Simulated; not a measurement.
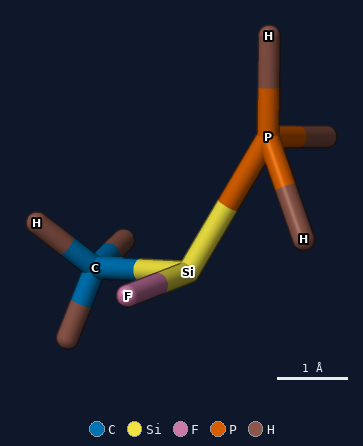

Figure 1. The input geometry (stick view, seen at a tilt).

# Molecular dynamics, with input and output: CH₆FPSi (part 1 of 5)

CH₆FPSi, computed with UKS B3LYP-D4/def2-SVP.

It belongs to a series of runs on one base structure; here: dynamics from the highest image of the converged band.

### The input
```yaml
crystal:
  periodic: [false, false, false]
  atoms:
    - { symbol: C, position_ang: [0.075623, 1.729749, 0.194303] }
    - { symbol: Si, position_ang: [-0.461373, -0.016984, 0.700787] }
    - { symbol: F, position_ang: [0.362045, -0.249032, 2.107605] }
    - { symbol: P, position_ang: [0.1718, -1.817315, -0.627935] }
    - { symbol: H, position_ang: [-0.257489, 1.961557, -0.829503] }
    - { symbol: H, position_ang: [-0.361136, 2.475416, 0.879621] }
    - { symbol: H, position_ang: [1.174442, 1.81547, 0.247941] }
    - { symbol: H, position_ang: [-1.028264, -1.844239, 0.423793] }
    - { symbol: H, position_ang: [-0.77217, -1.579563, -1.656827] }
    - { symbol: H, position_ang: [1.179623, -2.526259, -1.436985] }
magnetization:
  spin_polarized: true
basis:
  gaussian: { orbitals: def2-SVP }
hamiltonian:
  xc: b3lyp
  dispersion: d4
md:
  timestep: 0.5
  n_steps: 186
  ensemble: nve
  temperature: 300.0
  initial_velocities: maxwell_boltzmann
  seed: 11761
```

Run on 2 threads of Intel Xeon @ 2.50GHz (Skylake/Cascade Lake), 16 GiB of memory available, shared host.

Launched with:
```bash
dft run input.yaml --threads 2 --pin off --max-ram 3072MiB --backend cpu --events-out ev --progress --plain --runs-dir out
```

### What the program printed
```
Engine: dft, x86_64-unknown-linux-gnu
Functional definition: B3LYP
  parameter a0 = 0.2
  parameter ax = 0.72
  parameter ac = 0.81
  exchange = (1 - a0 - ax)*slater_x + ax*b88_x + a0*exact_x
  correlation = (1 - ac)*vwn_rpa_c + ac*lyp_c
977 factors; integrals over basis functions are off by at most 3.8e-4 eV
mean field evaluation 1: about -21003.2560 eV, gradient 3.8e1 eV
mean field evaluation 2: about -20994.6754 eV, gradient 5.5e1 eV
mean field evaluation 4: about -21009.4122 eV, gradient 5.2e0 eV
mean field evaluation 8: about -21009.6356 eV, gradient 1.1e-1 eV
mean field evaluation 16: about -21009.6356 eV, gradient 9.9e-6 eV
mean field -21009.63564576 eV, -772.0898691391 hartree, gradient 9.9e-6 eV, S^2 0.000000; 1 other end points of the search recorded, 0 dependent functions left out
the calculation of the forces begins
reference -21009.63589122 eV, -772.0898781596 hartree; 25, 25 occupied and 69, 69 virtual orbitals, 977 factors
md step     0: t =     0.00 fs  T =   300.0 K  F+E_penalty+E_count = -21009.98505206 eV  E_kin = 0.310224 eV  conserved = -21009.67482806 eV  (37 SCF iters)
these checks for a lower state are left out or cut short: starts, cluster_reference, orbital_swaps, neighbouring_geometries, increment
977 factors; integrals over basis functions are off by at most 3.9e-4 eV
mean field -21009.63133949 eV, -772.0897108866 hartree, gradient 4.1e-5 eV, S^2 0.000000; 0 other end points of the search recorded, 0 dependent functions left out
the calculation of the forces begins
reference -21009.63158498 eV, -772.0897199081 hartree; 25, 25 occupied and 69, 69 virtual orbitals, 977 factors
md step     1: t =     0.50 fs  T =   295.9 K  F+E_penalty+E_count = -21009.98071325 eV  E_kin = 0.305938 eV  conserved = -21009.67477537 eV  (31 SCF iters, 3 dispersion substeps)
[... from here on the SCF iterations and repeated set-up lines of each step are left out, up to the last step ...]
md step     2: t =     1.00 fs  T =   284.2 K  F+E_penalty+E_count = -21009.96846725 eV  E_kin = 0.293876 eV  conserved = -21009.67459160 eV  (31 SCF iters, 3 dispersion substeps)
md step     3: t =     1.50 fs  T =   267.8 K  F+E_penalty+E_count = -21009.95124390 eV  E_kin = 0.276915 eV  conserved = -21009.67432864 eV  (32 SCF iters, 3 dispersion substeps)
md step     4: t =     2.00 fs  T =   250.6 K  F+E_penalty+E_count = -21009.93317461 eV  E_kin = 0.259101 eV  conserved = -21009.67407401 eV  (32 SCF iters, 3 dispersion substeps)
md step     5: t =     2.50 fs  T =   236.3 K  F+E_penalty+E_count = -21009.91823556 eV  E_kin = 0.244318 eV  conserved = -21009.67391715 eV  (32 SCF iters, 3 dispersion substeps)
md step     6: t =     3.00 fs  T =   227.2 K  F+E_penalty+E_count = -21009.90887619 eV  E_kin = 0.234968 eV  conserved = -21009.67390862 eV  (33 SCF iters, 3 dispersion substeps)
md step     7: t =     3.50 fs  T =   223.6 K  F+E_penalty+E_count = -21009.90524267 eV  E_kin = 0.231205 eV  conserved = -21009.67403812 eV  (31 SCF iters, 3 dispersion substeps)
md step     8: t =     4.00 fs  T =   223.5 K  F+E_penalty+E_count = -21009.90533028 eV  E_kin = 0.231087 eV  conserved = -21009.67424342 eV  (31 SCF iters, 3 dispersion substeps)
md step     9: t =     4.50 fs  T =   223.9 K  F+E_penalty+E_count = -21009.90592659 eV  E_kin = 0.231482 eV  conserved = -21009.67444411 eV  (31 SCF iters, 3 dispersion substeps)
md step    10: t =     5.00 fs  T =   221.7 K  F+E_penalty+E_count = -21009.90385354 eV  E_kin = 0.229279 eV  conserved = -21009.67457463 eV  (32 SCF iters, 3 dispersion substeps)
md step    11: t =     5.50 fs  T =   215.1 K  F+E_penalty+E_count = -21009.89700069 eV  E_kin = 0.222398 eV  conserved = -21009.67460265 eV  (34 SCF iters, 3 dispersion substeps)
md step    12: t =     6.00 fs  T =   203.4 K  F+E_penalty+E_count = -21009.88485743 eV  E_kin = 0.210328 eV  conserved = -21009.67452944 eV  (35 SCF iters, 3 dispersion substeps)
md step    13: t =     6.50 fs  T =   187.7 K  F+E_penalty+E_count = -21009.86850823 eV  E_kin = 0.194125 eV  conserved = -21009.67438360 eV  (33 SCF iters, 3 dispersion substeps)
md step    14: t =     7.00 fs  T =   170.2 K  F+E_penalty+E_count = -21009.85019695 eV  E_kin = 0.175988 eV  conserved = -21009.67420923 eV  (33 SCF iters, 3 dispersion substeps)
md step    15: t =     7.50 fs  T =   153.4 K  F+E_penalty+E_count = -21009.83263248 eV  E_kin = 0.158578 eV  conserved = -21009.67405487 eV  (32 SCF iters, 3 dispersion substeps)
md step    16: t =     8.00 fs  T =   139.5 K  F+E_penalty+E_count = -21009.81822039 eV  E_kin = 0.144258 eV  conserved = -21009.67396197 eV  (32 SCF iters, 3 dispersion substeps)
md step    17: t =     8.50 fs  T =   130.0 K  F+E_penalty+E_count = -21009.80841251 eV  E_kin = 0.134460 eV  conserved = -21009.67395277 eV  (31 SCF iters, 3 dispersion substeps)
md step    18: t =     9.00 fs  T =   125.1 K  F+E_penalty+E_count = -21009.80335368 eV  E_kin = 0.129329 eV  conserved = -21009.67402471 eV  (30 SCF iters, 3 dispersion substeps)
md step    19: t =     9.50 fs  T =   123.6 K  F+E_penalty+E_count = -21009.80192779 eV  E_kin = 0.127778 eV  conserved = -21009.67414975 eV  (32 SCF iters, 3 dispersion substeps)
md step    20: t =    10.00 fs  T =   123.7 K  F+E_penalty+E_count = -21009.80220112 eV  E_kin = 0.127919 eV  conserved = -21009.67428247 eV  (32 SCF iters, 3 dispersion substeps)
md step    21: t =    10.50 fs  T =   123.6 K  F+E_penalty+E_count = -21009.80213674 eV  E_kin = 0.127763 eV  conserved = -21009.67437338 eV  (45 SCF iters, 3 dispersion substeps)
md step    22: t =    11.00 fs  T =   121.8 K  F+E_penalty+E_count = -21009.80036514 eV  E_kin = 0.125980 eV  conserved = -21009.67438522 eV  (44 SCF iters, 3 dispersion substeps)
md step    23: t =    11.50 fs  T =   118.4 K  F+E_penalty+E_count = -21009.79675193 eV  E_kin = 0.122442 eV  conserved = -21009.67430970 eV  (32 SCF iters, 3 dispersion substeps)
md step    24: t =    12.00 fs  T =   114.4 K  F+E_penalty+E_count = -21009.79251466 eV  E_kin = 0.118339 eV  conserved = -21009.67417525 eV  (32 SCF iters, 3 dispersion substeps)
md step    25: t =    12.50 fs  T =   111.9 K  F+E_penalty+E_count = -21009.78976599 eV  E_kin = 0.115725 eV  conserved = -21009.67404100 eV  (31 SCF iters, 3 dispersion substeps)
md step    26: t =    13.00 fs  T =   112.8 K  F+E_penalty+E_count = -21009.79059938 eV  E_kin = 0.116629 eV  conserved = -21009.67397044 eV  (32 SCF iters, 3 dispersion substeps)
md step    27: t =    13.50 fs  T =   118.1 K  F+E_penalty+E_count = -21009.79612502 eV  E_kin = 0.122129 eV  conserved = -21009.67399602 eV  (31 SCF iters, 3 dispersion substeps)
md step    28: t =    14.00 fs  T =   127.5 K  F+E_penalty+E_count = -21009.80598231 eV  E_kin = 0.131884 eV  conserved = -21009.67409798 eV  (32 SCF iters, 3 dispersion substeps)
md step    29: t =    14.50 fs  T =   139.7 K  F+E_penalty+E_count = -21009.81863553 eV  E_kin = 0.144420 eV  conserved = -21009.67421520 eV  (32 SCF iters, 3 dispersion substeps)
md step    30: t =    15.00 fs  T =   152.8 K  F+E_penalty+E_count = -21009.83230058 eV  E_kin = 0.158022 eV  conserved = -21009.67427881 eV  (35 SCF iters, 3 dispersion substeps)
md step    31: t =    15.50 fs  T =   166.1 K  F+E_penalty+E_count = -21009.84600053 eV  E_kin = 0.171755 eV  conserved = -21009.67424527 eV  (33 SCF iters, 3 dispersion substeps)
md step    32: t =    16.00 fs  T =   180.0 K  F+E_penalty+E_count = -21009.86024407 eV  E_kin = 0.186132 eV  conserved = -21009.67411220 eV  (33 SCF iters, 3 dispersion substeps)
md step    33: t =    16.50 fs  T =   196.5 K  F+E_penalty+E_count = -21009.87709453 eV  E_kin = 0.203185 eV  conserved = -21009.67390915 eV  (33 SCF iters, 3 dispersion substeps)
md step    34: t =    17.00 fs  T =   218.6 K  F+E_penalty+E_count = -21009.89972866 eV  E_kin = 0.226047 eV  conserved = -21009.67368165 eV  (32 SCF iters, 3 dispersion substeps)
md step    35: t =    17.50 fs  T =   249.8 K  F+E_penalty+E_count = -21009.93173618 eV  E_kin = 0.258263 eV  conserved = -21009.67347362 eV  (33 SCF iters, 3 dispersion substeps)
md step    36: t =    18.00 fs  T =   293.1 K  F+E_penalty+E_count = -21009.97641659 eV  E_kin = 0.303098 eV  conserved = -21009.67331841 eV  (33 SCF iters, 3 dispersion substeps)
md step    37: t =    18.50 fs  T =   351.0 K  F+E_penalty+E_count = -21010.03623142 eV  E_kin = 0.362997 eV  conserved = -21009.67323488 eV  (31 SCF iters, 3 dispersion substeps)
md step    38: t =    19.00 fs  T =   424.8 K  F+E_penalty+E_count = -21010.11247979 eV  E_kin = 0.439253 eV  conserved = -21009.67322711 eV  (32 SCF iters, 3 dispersion substeps)
md step    39: t =    19.50 fs  T =   514.4 K  F+E_penalty+E_count = -21010.20520589 eV  E_kin = 0.531920 eV  conserved = -21009.67328584 eV  (31 SCF iters, 3 dispersion substeps)
md step    40: t =    20.00 fs  T =   618.9 K  F+E_penalty+E_count = -21010.31334215 eV  E_kin = 0.639951 eV  conserved = -21009.67339135 eV  (30 SCF iters, 3 dispersion substeps)
md step    41: t =    20.50 fs  T =   736.6 K  F+E_penalty+E_count = -21010.43518678 eV  E_kin = 0.761670 eV  conserved = -21009.67351633 eV  (30 SCF iters, 3 dispersion substeps)
md step    42: t =    21.00 fs  T =   866.2 K  F+E_penalty+E_count = -21010.56934906 eV  E_kin = 0.895714 eV  conserved = -21009.67363541 eV  (30 SCF iters, 3 dispersion substeps)
md step    43: t =    21.50 fs  T =  1007.5 K  F+E_penalty+E_count = -21010.71555235 eV  E_kin = 1.041801 eV  conserved = -21009.67375123 eV  (29 SCF iters, 3 dispersion substeps)
md step    44: t =    22.00 fs  T =  1160.6 K  F+E_penalty+E_count = -21010.87404886 eV  E_kin = 1.200155 eV  conserved = -21009.67389421 eV  (29 SCF iters, 3 dispersion substeps)
md step    45: t =    22.50 fs  T =  1325.1 K  F+E_penalty+E_count = -21011.04434610 eV  E_kin = 1.370254 eV  conserved = -21009.67409234 eV  (28 SCF iters, 3 dispersion substeps)
md step    46: t =    23.00 fs  T =  1499.3 K  F+E_penalty+E_count = -21011.22475047 eV  E_kin = 1.550404 eV  conserved = -21009.67434622 eV  (28 SCF iters, 3 dispersion substeps)
md step    47: t =    23.50 fs  T =  1680.7 K  F+E_penalty+E_count = -21011.41255159 eV  E_kin = 1.737935 eV  conserved = -21009.67461644 eV  (27 SCF iters, 3 dispersion substeps)
md step    48: t =    24.00 fs  T =  1866.1 K  F+E_penalty+E_count = -21011.60449715 eV  E_kin = 1.929660 eV  conserved = -21009.67483670 eV  (27 SCF iters, 3 dispersion substeps)
md step    49: t =    24.50 fs  T =  2052.6 K  F+E_penalty+E_count = -21011.79750407 eV  E_kin = 2.122528 eV  conserved = -21009.67497575 eV  (27 SCF iters, 3 dispersion substeps)
md step    50: t =    25.00 fs  T =  2237.7 K  F+E_penalty+E_count = -21011.98901769 eV  E_kin = 2.313909 eV  conserved = -21009.67510830 eV  (26 SCF iters, 3 dispersion substeps)
md step    51: t =    25.50 fs  T =  2418.3 K  F+E_penalty+E_count = -21012.17614984 eV  E_kin = 2.500738 eV  conserved = -21009.67541168 eV  (28 SCF iters, 3 dispersion substeps)
md step    52: t =    26.00 fs  T =  2589.4 K  F+E_penalty+E_count = -21012.35366465 eV  E_kin = 2.677632 eV  conserved = -21009.67603282 eV  (26 SCF iters, 3 dispersion substeps)
md step    53: t =    26.50 fs  T =  2742.1 K  F+E_penalty+E_count = -21012.51245685 eV  E_kin = 2.835529 eV  conserved = -21009.67692769 eV  (26 SCF iters, 3 dispersion substeps)
md step    54: t =    27.00 fs  T =  2865.0 K  F+E_penalty+E_count = -21012.64045331 eV  E_kin = 2.962614 eV  conserved = -21009.67783970 eV  (26 SCF iters, 3 dispersion substeps)
md step    55: t =    27.50 fs  T =  2947.2 K  F+E_penalty+E_count = -21012.72609356 eV  E_kin = 3.047637 eV  conserved = -21009.67845655 eV  (26 SCF iters, 3 dispersion substeps)
md step    56: t =    28.00 fs  T =  2982.1 K  F+E_penalty+E_count = -21012.76237162 eV  E_kin = 3.083775 eV  conserved = -21009.67859711 eV  (26 SCF iters, 3 dispersion substeps)
md step    57: t =    28.50 fs  T =  2969.6 K  F+E_penalty+E_count = -21012.74909251 eV  E_kin = 3.070802 eV  conserved = -21009.67829028 eV  (26 SCF iters, 3 dispersion substeps)
md step    58: t =    29.00 fs  T =  2915.4 K  F+E_penalty+E_count = -21012.69242843 eV  E_kin = 3.014724 eV  conserved = -21009.67770437 eV  (26 SCF iters, 3 dispersion substeps)
md step    59: t =    29.50 fs  T =  2828.9 K  F+E_penalty+E_count = -21012.60231628 eV  E_kin = 2.925270 eV  conserved = -21009.67704586 eV  (26 SCF iters, 3 dispersion substeps)
md step    60: t =    30.00 fs  T =  2719.4 K  F+E_penalty+E_count = -21012.48849221 eV  E_kin = 2.812048 eV  conserved = -21009.67644406 eV  (27 SCF iters, 3 dispersion substeps)
md step    61: t =    30.50 fs  T =  2594.1 K  F+E_penalty+E_count = -21012.35841012 eV  E_kin = 2.682475 eV  conserved = -21009.67593557 eV  (26 SCF iters, 3 dispersion substeps)
md step    62: t =    31.00 fs  T =  2458.8 K  F+E_penalty+E_count = -21012.21822311 eV  E_kin = 2.542642 eV  conserved = -21009.67558151 eV  (27 SCF iters, 3 dispersion substeps)
md step    63: t =    31.50 fs  T =  2316.8 K  F+E_penalty+E_count = -21012.07102954 eV  E_kin = 2.395757 eV  conserved = -21009.67527247 eV  (28 SCF iters, 3 dispersion substeps)
md step    64: t =    32.00 fs  T =  2171.7 K  F+E_penalty+E_count = -21011.92073350 eV  E_kin = 2.245739 eV  conserved = -21009.67499486 eV  (28 SCF iters, 3 dispersion substeps)
md step    65: t =    32.50 fs  T =  2028.8 K  F+E_penalty+E_count = -21011.77266260 eV  E_kin = 2.097906 eV  conserved = -21009.67475617 eV  (27 SCF iters, 3 dispersion substeps)
md step    66: t =    33.00 fs  T =  1892.2 K  F+E_penalty+E_count = -21011.63119594 eV  E_kin = 1.956677 eV  conserved = -21009.67451921 eV  (29 SCF iters, 3 dispersion substeps)
md step    67: t =    33.50 fs  T =  1765.7 K  F+E_penalty+E_count = -21011.50015243 eV  E_kin = 1.825857 eV  conserved = -21009.67429543 eV  (29 SCF iters, 3 dispersion substeps)
md step    68: t =    34.00 fs  T =  1652.5 K  F+E_penalty+E_count = -21011.38296083 eV  E_kin = 1.708830 eV  conserved = -21009.67413035 eV  (29 SCF iters, 3 dispersion substeps)
md step    69: t =    34.50 fs  T =  1555.0 K  F+E_penalty+E_count = -21011.28210395 eV  E_kin = 1.608035 eV  conserved = -21009.67406863 eV  (28 SCF iters, 3 dispersion substeps)
md step    70: t =    35.00 fs  T =  1474.1 K  F+E_penalty+E_count = -21011.19847333 eV  E_kin = 1.524352 eV  conserved = -21009.67412181 eV  (29 SCF iters, 3 dispersion substeps)
md step    71: t =    35.50 fs  T =  1408.9 K  F+E_penalty+E_count = -21011.13121443 eV  E_kin = 1.456960 eV  conserved = -21009.67425417 eV  (28 SCF iters, 3 dispersion substeps)
md step    72: t =    36.00 fs  T =  1357.6 K  F+E_penalty+E_count = -21011.07827142 eV  E_kin = 1.403872 eV  conserved = -21009.67439958 eV  (31 SCF iters, 3 dispersion substeps)
md step    73: t =    36.50 fs  T =  1318.0 K  F+E_penalty+E_count = -21011.03738160 eV  E_kin = 1.362884 eV  conserved = -21009.67449772 eV  (29 SCF iters, 3 dispersion substeps)
md step    74: t =    37.00 fs  T =  1288.6 K  F+E_penalty+E_count = -21011.00701723 eV  E_kin = 1.332500 eV  conserved = -21009.67451743 eV  (30 SCF iters, 3 dispersion substeps)
md step    75: t =    37.50 fs  T =  1269.2 K  F+E_penalty+E_count = -21010.98688222 eV  E_kin = 1.312418 eV  conserved = -21009.67446440 eV  (30 SCF iters, 3 dispersion substeps)
md step    76: t =    38.00 fs  T =  1260.5 K  F+E_penalty+E_count = -21010.97783706 eV  E_kin = 1.303464 eV  conserved = -21009.67437354 eV  (30 SCF iters, 3 dispersion substeps)
md step    77: t =    38.50 fs  T =  1264.0 K  F+E_penalty+E_count = -21010.98135209 eV  E_kin = 1.307057 eV  conserved = -21009.67429483 eV  (29 SCF iters, 3 dispersion substeps)
md step    78: t =    39.00 fs  T =  1280.7 K  F+E_penalty+E_count = -21010.99863528 eV  E_kin = 1.324348 eV  conserved = -21009.67428732 eV  (29 SCF iters, 3 dispersion substeps)
md step    79: t =    39.50 fs  T =  1310.4 K  F+E_penalty+E_count = -21011.02941778 eV  E_kin = 1.355007 eV  conserved = -21009.67441060 eV  (28 SCF iters, 3 dispersion substeps)
md step    80: t =    40.00 fs  T =  1349.8 K  F+E_penalty+E_count = -21011.07048303 eV  E_kin = 1.395792 eV  conserved = -21009.67469074 eV  (28 SCF iters, 3 dispersion substeps)
md step    81: t =    40.50 fs  T =  1394.4 K  F+E_penalty+E_count = -21011.11697813 eV  E_kin = 1.441895 eV  conserved = -21009.67508322 eV  (28 SCF iters, 3 dispersion substeps)
md step    82: t =    41.00 fs  T =  1441.0 K  F+E_penalty+E_count = -21011.16581257 eV  E_kin = 1.490154 eV  conserved = -21009.67565856 eV  (31 SCF iters, 3 dispersion substeps)
md step    83: t =    41.50 fs  T =  1484.1 K  F+E_penalty+E_count = -21011.21102500 eV  E_kin = 1.534640 eV  conserved = -21009.67638543 eV  (28 SCF iters, 3 dispersion substeps)
md step    84: t =    42.00 fs  T =  1516.3 K  F+E_penalty+E_count = -21011.24533063 eV  E_kin = 1.567960 eV  conserved = -21009.67737030 eV  (28 SCF iters, 3 dispersion substeps)
md step    85: t =    42.50 fs  T =  1525.8 K  F+E_penalty+E_count = -21011.25632716 eV  E_kin = 1.577749 eV  conserved = -21009.67857831 eV  (28 SCF iters, 3 dispersion substeps)
md step    86: t =    43.00 fs  T =  1497.3 K  F+E_penalty+E_count = -21011.22803521 eV  E_kin = 1.548277 eV  conserved = -21009.67975865 eV  (27 SCF iters, 3 dispersion substeps)
md step    87: t =    43.50 fs  T =  1418.7 K  F+E_penalty+E_count = -21011.14743099 eV  E_kin = 1.467060 eV  conserved = -21009.68037101 eV  (27 SCF iters, 3 dispersion substeps)
md step    88: t =    44.00 fs  T =  1289.3 K  F+E_penalty+E_count = -21011.01279540 eV  E_kin = 1.333246 eV  conserved = -21009.67954947 eV  (27 SCF iters, 3 dispersion substeps)
md step    89: t =    44.50 fs  T =  1130.4 K  F+E_penalty+E_count = -21010.84545702 eV  E_kin = 1.168874 eV  conserved = -21009.67658346 eV  (27 SCF iters, 3 dispersion substeps)
md step    90: t =    45.00 fs  T =   992.0 K  F+E_penalty+E_count = -21010.69780325 eV  E_kin = 1.025804 eV  conserved = -21009.67199961 eV  (27 SCF iters, 3 dispersion substeps)
md step    91: t =    45.50 fs  T =   942.1 K  F+E_penalty+E_count = -21010.64251732 eV  E_kin = 0.974242 eV  conserved = -21009.66827581 eV  (27 SCF iters, 3 dispersion substeps)
md step    92: t =    46.00 fs  T =  1031.8 K  F+E_penalty+E_count = -21010.73532801 eV  E_kin = 1.066913 eV  conserved = -21009.66841544 eV  (26 SCF iters, 3 dispersion substeps)
md step    93: t =    46.50 fs  T =  1257.4 K  F+E_penalty+E_count = -21010.97316509 eV  E_kin = 1.300288 eV  conserved = -21009.67287697 eV  (28 SCF iters, 3 dispersion substeps)
md step    94: t =    47.00 fs  T =  1556.8 K  F+E_penalty+E_count = -21011.28869014 eV  E_kin = 1.609844 eV  conserved = -21009.67884611 eV  (27 SCF iters, 3 dispersion substeps)
md step    95: t =    47.50 fs  T =  1844.0 K  F+E_penalty+E_count = -21011.58995168 eV  E_kin = 1.906895 eV  conserved = -21009.68305712 eV  (29 SCF iters, 3 dispersion substeps)
md step    96: t =    48.00 fs  T =  2053.4 K  F+E_penalty+E_count = -21011.80763394 eV  E_kin = 2.123363 eV  conserved = -21009.68427106 eV  (27 SCF iters, 3 dispersion substeps)
md step    97: t =    48.50 fs  T =  2158.5 K  F+E_penalty+E_count = -21011.91519603 eV  E_kin = 2.232037 eV  conserved = -21009.68315891 eV  (27 SCF iters, 3 dispersion substeps)
md step    98: t =    49.00 fs  T =  2166.7 K  F+E_penalty+E_count = -21011.92151026 eV  E_kin = 2.240518 eV  conserved = -21009.68099237 eV  (27 SCF iters, 3 dispersion substeps)
md step    99: t =    49.50 fs  T =  2103.4 K  F+E_penalty+E_count = -21011.85382899 eV  E_kin = 2.175098 eV  conserved = -21009.67873133 eV  (27 SCF iters, 3 dispersion substeps)
md step   100: t =    50.00 fs  T =  1999.6 K  F+E_penalty+E_count = -21011.74464699 eV  E_kin = 2.067757 eV  conserved = -21009.67689029 eV  (29 SCF iters, 3 dispersion substeps)
md step   101: t =    50.50 fs  T =  1880.8 K  F+E_penalty+E_count = -21011.62062456 eV  E_kin = 1.944919 eV  conserved = -21009.67570548 eV  (28 SCF iters, 3 dispersion substeps)
```

Run time: the B3LYP-D4/def2-SVP dynamics run behind this (10 atoms in its input) needed 9.9 min of wall time on 2 threads of Intel Xeon Platinum 8259CL (Skylake/Cascade Lake). The machine was shared with other jobs. The program was a development build.
